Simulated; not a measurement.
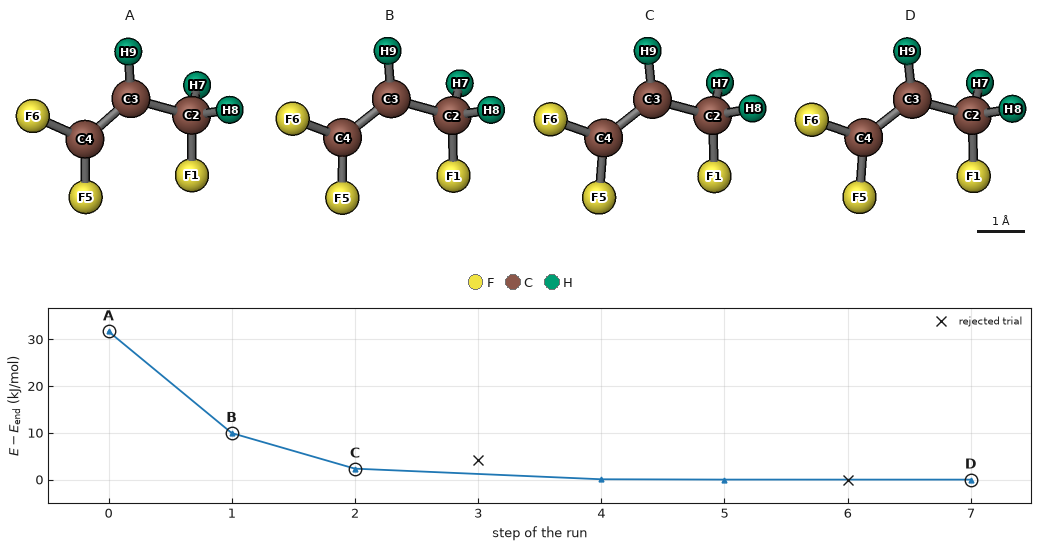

Frames of a relaxation of C$_{3}$H$_{3}$F$_{3}$ (coarse preliminary run), marked on the history of the run. The picture is a ball-and-stick view, seen at a tilt.

The start comes from a force field.

Theory: RKS PBE-D4/def2-SVP. Set-up: force threshold 0.03 eV/Å; at most 200 steps.

Question: Describe the path.

Answer: Over 5 accepted moves (7 points after the start) the energy falls by 31.7 kJ/mol. Largest force component: 1.7 eV/Å at the start, 0.015 eV/Å at the end. The line search rejected the trial steps at points 3, 6 of the run, counted from 0. The atom that moves furthest after the best rigid fit is F5 (0.15 Å). By element the largest moves are F 0.15 Å, H 0.08 Å, C 0.05 Å. Some distances before and after: C2–H7 1.070 → 1.117 Å, C2–H8 1.076 → 1.117 Å, C4–F6 1.358 → 1.330 Å, F1–C2 1.354 → 1.379 Å. Bond angles that change, for instance: F5–C4–F6 120.2° → 110.2°, C3–C4–F6 116.4° → 123.3°, H7–C2–H8 111.1° → 106.7°. From step 0 to 1: C and F atoms move most (0.10 Å), energy −21.7 kJ/mol. From step 1 to 2: C4 moves most (0.07 Å), energy −7.61 kJ/mol. From step 2 to 7: F6 moves most (0.03 Å), energy −2.35 kJ/mol.

```
step  E − E(0), kJ/mol  largest force component, eV/Å      note
   0              0.00                         1.6506          
   1            -21.74                         0.9090          
   2            -29.35                         0.7416          
   3            -27.58                         1.0450  rejected
   4            -31.62                         0.1275          
   5            -31.69                         0.0338          
   6            -31.69                         0.0425  rejected
   7            -31.70                         0.0149
```

Timing: a run of the calculation behind this (9 atoms in its input) needed 8.5 s of wall time on 4 threads of Arm Neoverse V1. Command: `dft run in.yaml --threads 4 --pin off --events-out ev --progress --plain --max-ram 10444MiB`. The host was shared, so the time is rough. The program was a development build.
